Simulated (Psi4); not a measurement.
**Property calculation, with input and output: SnH2F**

System: SnH2F, multiplicity 2, SMILES [F][SnH2].
Method: BMK/STO-3G, UKS (Psi4 1.11).

The geometry comes from this level: PBE0-D4/def2-TZVP.

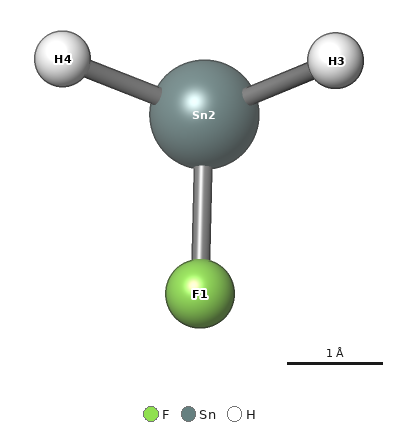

Fig. 1: The structure (ball-and-stick view, seen on its broad side; atoms are numbered from 1 in the order of the input). Sticks mark near contacts.

**Input file (calc.inp)**
```
memory 1600 mb

molecule geom {
  0 2
  F     -1.552600    -0.190000     0.640700
  Sn     0.028300    -0.242200    -0.468300
  H      1.184100    -1.054400     0.524100
  H      0.395700     1.426200    -0.716700
  units angstrom
  symmetry c1
}

set {
  reference uks
  scf_type pk
}

result, w = energy("bmk/STO-3G", return_wfn=True)
oeprop(w, "MAYER_INDICES", "DIPOLE", "MBIS_CHARGES", title="BMK")
```

Machine: 1 thread of Intel Xeon @ 2.50GHz (Skylake/Cascade Lake), 64 GiB of memory available, shared host.

Command:
```bash
psi4 -n 1 calc.inp calc.out
```

**Log**
```
Psi4 1.11 release

   => Loading Basis Set <=

    Name: STO-3G
    Role: ORBITAL
    Keyword: BASIS

         ---------------------------------------------------------
                                   SCF
                              UKS Reference
                        1 Threads,   1525 MiB Core
         ---------------------------------------------------------

  ==> Geometry <==

    Molecular point group: c1
    Full point group: C1

    Geometry (in Angstrom), charge = 0, multiplicity = 2:

       Center              X                  Y                   Z               Mass
    ------------   -----------------  -----------------  -----------------  -----------------
         F           -1.378656075055     0.039038875050     0.954162994478    18.998403162730
         SN           0.202243924945    -0.013161124950    -0.154837005522   119.902201630000
         H            1.358043924945    -0.825361124950     0.837562994478     1.007825032230
         H            0.569643924945     1.655238875050    -0.403237005522     1.007825032230

  Running in c1 symmetry.

  Rotational constants: A =      2.98623  B =      0.26527  C =      0.25432 [cm^-1]
  Rotational constants: A =  89524.90084  B =   7952.45730  C =   7624.38983 [MHz]
  Nuclear repulsion =  157.420770853070195

  Charge       = 0
  Multiplicity = 2
  Electrons    = 61
  Nalpha       = 31
  Nbeta        = 30

  ==> Algorithm <==

  SCF Algorithm Type is PK.
  DIIS enabled.
  MOM disabled.
  Fractional occupation disabled.
  Guess Type is SAD.
  Energy threshold   = 1.00e-06
  Density threshold  = 1.00e-06
  Integral threshold = 1.00e-12

  ==> Primary Basis <==

  Basis Set: STO-3G
    Blend: STO-3G
    Number of shells: 16
    Number of basis functions: 34
    Number of Cartesian functions: 36
    Spherical Harmonics?: true
    Max angular momentum: 2

  ==> DFT Potential <==

   => LibXC <=

    Version 7.1.2

   => Composite Functional: BMK <=

    BMK Hybrid Meta-GGA XC Functional for kinetics

    Deriv               =              1
    GGA                 =           TRUE
    Meta                =           TRUE

    Exchange Hybrid     =           TRUE
    MP2 Hybrid          =          FALSE

   => Exchange Functionals <=

    1.0000   XC_HYB_MGGA_X_BMK

   => Exact (HF) Exchange <=

    0.4200               HF

   => Correlation Functionals <=

    1.0000     XC_GGA_C_BMK

   => LibXC Density Thresholds  <==

    XC_GGA_C_BMK:  1.00E-14
    XC_HYB_MGGA_X_BMK:  1.00E-15

   => Molecular Quadrature <=

    Radial Scheme          =       TREUTLER
    Pruning Scheme         =           NONE
    Nuclear Scheme         =       TREUTLER

    Blocking Scheme        =         OCTREE
    BS radius alpha        =              1
    Pruning alpha          =              1
    Radial Points          =             75
    Spherical Points       =            302
    Total Points           =          85233
    Total Blocks           =            691
    Max Points             =            254
    Max Functions          =             33
    Weights Tolerance      =       1.00E-15

  ==> Integral Setup <==

  Using in-core PK algorithm.
   Calculation information:
      Number of atoms:                   4
      Number of AO shells:              16
      Number of primitives:             48
      Number of atomic orbitals:        36
      Number of basis functions:        34

      Integral cutoff                 1.00e-12
      Number of threads:                 1

  Performing in-core PK
  Using 354620 doubles for integral storage.
  We computed 8515 shell quartets total.
  Whereas there are 9316 unique shell quartets.

  ==> DiskJK: Disk-Based J/K Matrices <==

    J tasked:                  Yes
    K tasked:                  Yes
    wK tasked:                  No
    Memory [MiB]:             1010
    Schwarz Cutoff:          1E-12

  Cached 100.0% of DFT collocation blocks in 0.131 [GiB].

  Minimum eigenvalue in the overlap matrix is 3.2853812956E-01.
  Reciprocal condition number of the overlap matrix is 1.8312474686E-01.
    Using symmetric orthogonalization.

  ==> Pre-Iterations <==

  SCF Guess: Superposition of Atomic Densities via on-the-fly atomic UHF (no occupation information).

   -------------------------
    Irrep   Nso     Nmo
   -------------------------
     A         34      34
   -------------------------
    Total      34      34
   -------------------------

  ==> Iterations <==

                        Total Energy        Delta E     RMS |[F,P]|

   @UKS iter SAD: -6058.44506222371547   -6.05845e+03   0.00000e+00
   @UKS iter   1: -6060.76595531507337   -2.32089e+00   1.27070e-02 DIIS/ADIIS
   @UKS iter   2: -6060.86318759870119   -9.72323e-02   6.51661e-03 DIIS/ADIIS
   @UKS iter   3: -6060.90863033500682   -4.54427e-02   3.18741e-03 DIIS/ADIIS
   @UKS iter   4: -6060.91979255150454   -1.11622e-02   3.03916e-04 DIIS/ADIIS
   @UKS iter   5: -6060.92006595431303   -2.73403e-04   1.37681e-04 DIIS/ADIIS
   @UKS iter   6: -6060.92012911427901   -6.31600e-05   3.46897e-05 DIIS
   @UKS iter   7: -6060.92013221185334   -3.09757e-06   3.33290e-06 DIIS
   @UKS iter   8: -6060.92013225107530   -3.92220e-08   1.50807e-06 DIIS
   @UKS iter   9: -6060.92013225766095   -6.58565e-09   2.07372e-07 DIIS
  Energy and wave function converged.

  ==> Post-Iterations <==

   Electrons on quadrature grid:
      Nalpha   =   31.0000042588 ; deviation = 4.259e-06
      Nbeta    =   30.0000029166 ; deviation = 2.917e-06
      Ntotal   =   61.0000071754 ; deviation = 7.175e-06

   @Spin Contamination Metric:   1.873642985E-03
   @S^2 Expected:                7.500000000E-01
   @S^2 Observed:                7.518736430E-01
   @S   Expected:                5.000000000E-01
   @S   Observed:                5.000000000E-01

    Orbital Energies [Eh]
    ---------------------

    Alpha Occupied:

       1A   -1022.401559     2A   -149.851657     3A   -142.376788
       4A   -142.376238     5A   -142.376082     6A    -27.843821
       7A    -25.122690     8A    -25.121220     9A    -25.120246
      10A    -24.722992    11A    -17.109588    12A    -17.109222
      13A    -17.108825    14A    -17.107465    15A    -17.107269
      16A     -4.074950    17A     -2.946364    18A     -2.943388
      19A     -2.940607    20A     -1.094843    21A     -0.512062
      22A     -0.510966    23A     -0.500688    24A     -0.498343
      25A     -0.497420    26A     -0.422427    27A     -0.307231
      28A     -0.281662    29A     -0.248265    30A     -0.215083
      31A     -0.125230

    Alpha Virtual:

      32A      0.237551    33A      0.303424    34A      0.337432

    Beta Occupied:

       1A   -1022.400844     2A   -149.850918     3A   -142.376018
       4A   -142.375761     5A   -142.375437     6A    -27.842994
       7A    -25.121554     8A    -25.120253     9A    -25.120252
      10A    -24.718396    11A    -17.108720    12A    -17.108577
      13A    -17.108522    14A    -17.107316    15A    -17.107091
      16A     -4.071582    17A     -2.943879    18A     -2.940387
      19A     -2.936781    20A     -1.082015    21A     -0.510191
      22A     -0.508353    23A     -0.496480    24A     -0.495939
      25A     -0.493994    26A     -0.404223    27A     -0.296166
      28A     -0.259896    29A     -0.213054    30A     -0.209202

    Beta Virtual:

      31A      0.033099    32A      0.257685    33A      0.317774
      34A      0.361273

    Final Occupation by Irrep:
              A
    DOCC [    30 ]
    SOCC [     1 ]
    NA   [    31 ]
    NB   [    30 ]

  @UKS Final Energy: -6060.92013225766095

   => Energetics <=

    Nuclear Repulsion Energy =            157.4207708530701950
    One-Electron Energy =               -8701.3948817922409944
    Two-Electron Energy =                2580.4118206125885990
    DFT Exchange-Correlation Energy =     -97.3578419310787524
    Empirical Dispersion Energy =           0.0000000000000000
    VV10 Nonlocal Energy =                  0.0000000000000000
    Total Energy =                      -6060.9201322576609527

  UHF NO Occupations:
  HONO-2 :   29  A 1.9999714
  HONO-1 :   30  A 1.9991141
  HONO-0 :   31  A 1.0000000
  LUNO+0 :   32  A 0.0008859
  LUNO+1 :   33  A 0.0000286
  LUNO+2 :   34  A 0.0000227

Computation Completed

Properties will be evaluated at   0.000000,   0.000000,   0.000000 [a0]

Properties computed using the SCF density matrix

 Multipole Moments:

 ------------------------------------------------------------------------------------
     Multipole            Electronic (a.u.)      Nuclear  (a.u.)        Total (a.u.)
 ------------------------------------------------------------------------------------

 L = 1.  Multiply by 2.5417464519 to convert [e a0] to [Debye]
 Dipole X            :          0.9017156           -0.6954581            0.2062575
 Dipole Y            :         -1.0778098            0.9886506           -0.0891591
 Dipole Z            :         -2.7281587            2.4187411           -0.3094176
 Magnitude           :                                                    0.3824014

 ------------------------------------------------------------------------------------

	total time  =          4 seconds =       0.07 minutes

Properties will be evaluated at   0.000000,   0.000000,   0.000000 [a0]

Properties computed using the BMK density matrix

 Multipole Moments:

 ------------------------------------------------------------------------------------
     Multipole            Electronic (a.u.)      Nuclear  (a.u.)        Total (a.u.)
 ------------------------------------------------------------------------------------

 L = 1.  Multiply by 2.5417464519 to convert [e a0] to [Debye]
 Dipole X            :          0.9017156           -0.6954581            0.2062575
 Dipole Y            :         -1.0778098            0.9886506           -0.0891591
 Dipole Z            :         -2.7281587            2.4187411           -0.3094176
 Magnitude           :                                                    0.3824014

 ------------------------------------------------------------------------------------
  ==> Computing MBIS Charges <==

  Electron Count from Grid (Expected Number): 61.00001 (61.00000)
  Difference:  0.00001

  MBIS Charges: (a.u.)
   Center  Symbol  Z      Pop.       Charge
      1       F    9    9.322829   -0.322829
      2      SN   50   49.210924    0.789076
      3       H    1    1.233127   -0.233127
      4       H    1    1.233128   -0.233128

  MBIS Dipoles: [e a0]
   Center  Symbol  Z        X           Y           Z
      1       F    9   -0.046131    0.009600    0.048507
      2      SN   50   -0.131994    0.246251    0.576163
      3       H    1    0.070836   -0.047704    0.074996
      4       H    1    0.020158    0.111741   -0.004762

  MBIS Quadrupoles: [e a0^2]
   Center  Symbol  Z      XX        XY        XZ        YY        YZ        ZZ
      1       F    9   -3.0266    0.0044   -0.0484   -3.1083    0.0141   -3.0577
      2      SN   50   -14.6989   -0.0426   -0.3296   -15.1713   -0.1479   -15.1700
      3       H    1   -0.8125   -0.0369    0.0268   -0.8431   -0.0307   -0.8465
      4       H    1   -0.8546    0.0195   -0.0127   -0.7810   -0.0262   -0.8665

  MBIS Octupoles: [e a0^3]
   Center  Symbol  Z      XXX       XXY       XXZ       XYY       XYZ       XZZ       YYY       YYZ       YZZ       ZZZ
      1       F    9   -0.3934    0.0088    0.0415   -0.1796   -0.0013   -0.1197    0.0384    0.1428    0.0244    0.3989
      2      SN   50   -1.0572    0.4051    0.6130   -0.5681    0.1217   -0.2568    0.8301    1.0855    0.5241    3.0141
      3       H    1    0.1878   -0.0076    0.0434    0.0565    0.0423    0.0482   -0.1627    0.0644   -0.0177    0.2481
      4       H    1    0.0689    0.1269    0.0001   -0.0149    0.0149    0.0226    0.2222    0.0309    0.1422   -0.0150

  MBIS Radial Moments:
   Center  Symbol  Z      [a0^2]      [a0^3]      [a0^4]
      1       F    9    9.192627   13.320098   22.782444
      2      SN   50   45.040143   98.894215   287.068437
      3       H    1    2.502175    4.973000   11.636850
      4       H    1    2.502168    4.972982   11.636805

  MBIS Valence Widths: [a0]
   Center  Symbol  Z     Width
      1       F    9    0.319210
      2      SN   50    0.664094
      3       H    1    0.416405
      4       H    1    0.416404

  MBIS Valence Charges: (a.u.)
   Center  Symbol  Z     Charge
      1       F    9   -7.906429
      2      SN   50   -4.687167
      3       H    1   -1.233127
      4       H    1   -1.233128

  Mayer Bond Indices:

  Total Bond Index:
  Irrep: 1 Size: 4 x 4

                 1                   2                   3                   4

    1     0.00000000000000     1.08770439036356     0.03578104459039     0.03577960054572
    2     1.08770439036356     0.00000000000000     0.92111707798233     0.92111872637571
    3     0.03578104459039     0.92111707798233     0.00000000000000     0.02081386793611
    4     0.03577960054572     0.92111872637571     0.02081386793611     0.00000000000000

  Alpha Contribution:
  Irrep: 1 Size: 4 x 4

                 1                   2                   3                   4

    1     0.00000000000000     0.43430066639397     0.01712591224011     0.01712540842663
    2     0.43430066639397     0.00000000000000     0.46043278566708     0.46043332168092
    3     0.01712591224011     0.46043278566708     0.00000000000000     0.00437958487603
    4     0.01712540842663     0.46043332168092     0.00437958487603     0.00000000000000

  Beta Contribution:
  Irrep: 1 Size: 4 x 4

                 1                   2                   3                   4

    1     0.00000000000000     0.65340372396959     0.01865513235029     0.01865419211909
    2     0.65340372396959     0.00000000000000     0.46068429231526     0.46068540469479
    3     0.01865513235029     0.46068429231526     0.00000000000000     0.01643428306008
    4     0.01865419211909     0.46068540469479     0.01643428306008     0.00000000000000

  Atomic Valences:

 #  #
 Irrep: 1
      1:    1.159265035499677
      2:    2.929940194721601
      3:    0.977711990508839
      4:    0.977712194857547

    Psi4 run time: 0:00:19.06
```

**Results in brief**

```csv
quantity,value
outcome,converged
total energy,−6060.920132 hartree
basis functions,34
⟨S²⟩,0.752
dipole moment,0.97 D
wall time,20 s
peak memory,0.34 GiB
```
